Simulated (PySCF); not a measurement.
# C5H8 (SMILES C=C/C=C/C): what the fields show

Input

```
{"job": {"xc": "PBE0", "basis": "pcSseg-1", "kind": "nmr", "pop": true}, "charge": 0, "multiplicity": 1}
C      2.624182     0.472363     0.687821
C      1.542374    -0.258025     0.381641
C      0.193793     0.269876     0.274868
C     -0.884062    -0.470408    -0.033315
C     -2.277204     0.042213    -0.150527
H      3.618087     0.024244     0.755507
H      2.546744     1.546950     0.881397
H      1.658715    -1.332705     0.194003
H      0.068031     1.344454     0.461368
H     -0.737735    -1.543342    -0.216544
H     -2.686811    -0.142245    -1.158461
H     -2.331837     1.122669     0.048108
H     -2.952443    -0.470978     0.555400
```

Run with:

```sh
OMP_NUM_THREADS=1 python ens_run.py task.json out
```

Geometry: PBE0-D3(BJ)/def2-SVP.

Computed with PBE0/pcSseg-1, SCF density, gas phase, non-relativistic (PySCF).

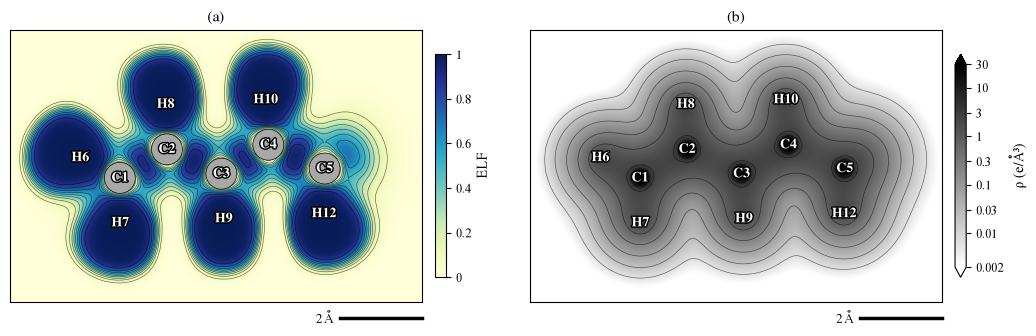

Figure 1. (a) ELF; (b) electron density on the plane of atoms C2, C1 and H6. Grey discs cover the atomic cores in the ELF map.

Interpret the plot.

- The plane passes through C and H nuclei.
- C–C (1.34 Å): ρ is about 2.3 e/Å³ halfway; the ELF peaks at about 0.95 between the atoms: a multiple bond.
- C–H (1.09 Å): the density is about 2 e/Å³ at the midpoint; the ELF climbs to about 1 towards the hydrogen, as it does in any bond to H; an ordinary covalent bond to hydrogen.
- C–C (1.45 Å): ρ at the midpoint is about 1.9 e/Å³; the ELF peaks at about 0.95 between the atoms: localised, covalent bonding.

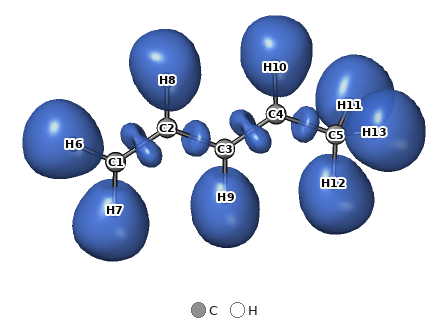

Figure 2. Isosurface of the ELF at 0.85 (blue), seen at a tilt. Only the valence region is drawn (cores and ρ < 0.01 e/Å³ removed).

Describe the localisation domains.

The ELF exceeds this value in four regions between bonded C–C atoms (shared pairs) and eight regions around hydrogen nuclei.

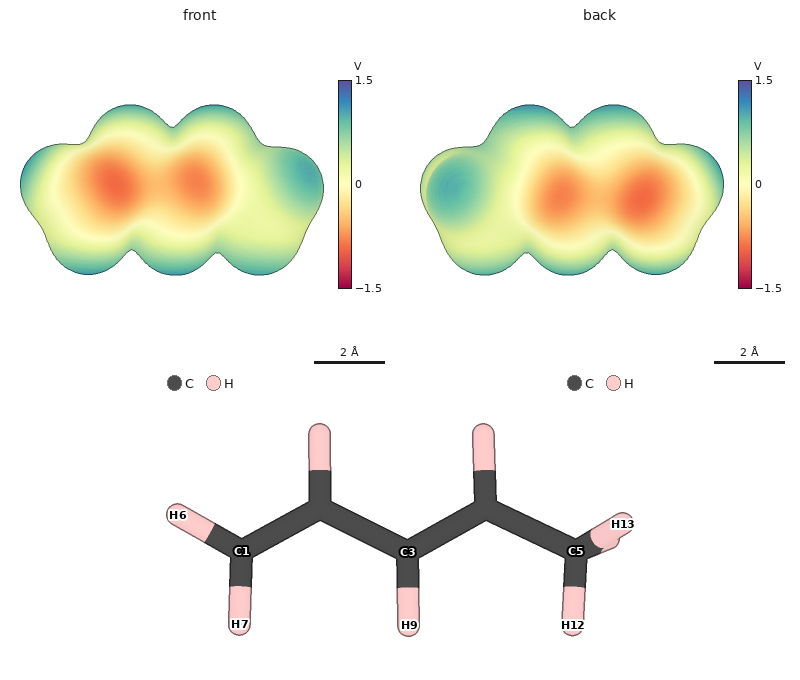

Figure 3. The electrostatic potential painted on the density surface at 0.004 e/bohr³, seen from the front and from behind; red is negative and blue positive. The bare structure is drawn below in the same view.

Which sites attract a positive test charge, and which a negative one?

A positive charge is drawn to the negative regions and a negative charge to the positive ones. The most negative region (about −0.9 V) lies over the π face of C1 and C2, the most positive (about +1.1 V) over the H atoms.

The PBE0/pcSseg-1 NMR shielding run behind this (13 atoms in its input) took 15 s (wall time) on one thread of Arm Neoverse V1, with a peak memory of 0.59 GiB. The host was shared with other jobs, which can slow a run.
